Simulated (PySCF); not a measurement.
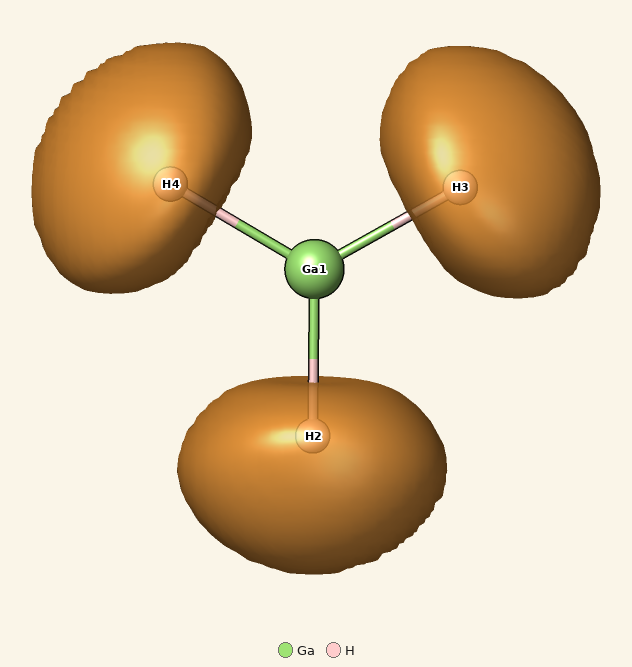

GaH3 (gallium hydride (gah3)). Isosurface of the ELF at 0.85 (orange), seen across its widest extent. Core shells and regions of very low density are left out.

Geometry: PBE0-D3(BJ)/ma-def2-SVP.

All numbers below come from PySCF, DFT single point, gas phase, functional wB97X.

Input

```
{"job": {"kind": "sp", "xc": "wB97X", "basis": "ma-def2-TZVP", "d3": "d3bj", "grid": 2}, "charge": 0, "multiplicity": 1}
Ga     0.005146     0.002208    -0.011381
H      0.003278     1.573226    -0.031180
H      1.366718    -0.781068     0.020998
H     -1.354644    -0.784804    -0.024135
```

Launched as:

```sh
OMP_NUM_THREADS=1 python redox_run.py task.json out
```

Question: Identify the bonds, lone pairs and shells in this picture.

Answer: The surface consists of three regions around hydrogen nuclei.

Values along some short contacts:
Ga–H (1.57 Å): the ELF climbs to about 1 towards the hydrogen.

Cost: the PySCF run behind this (4 atoms in its input) took 1.3 s (wall time) on one thread of Arm Neoverse V2, with a peak memory of 0.4 GiB. The host was shared, so the time is rough.
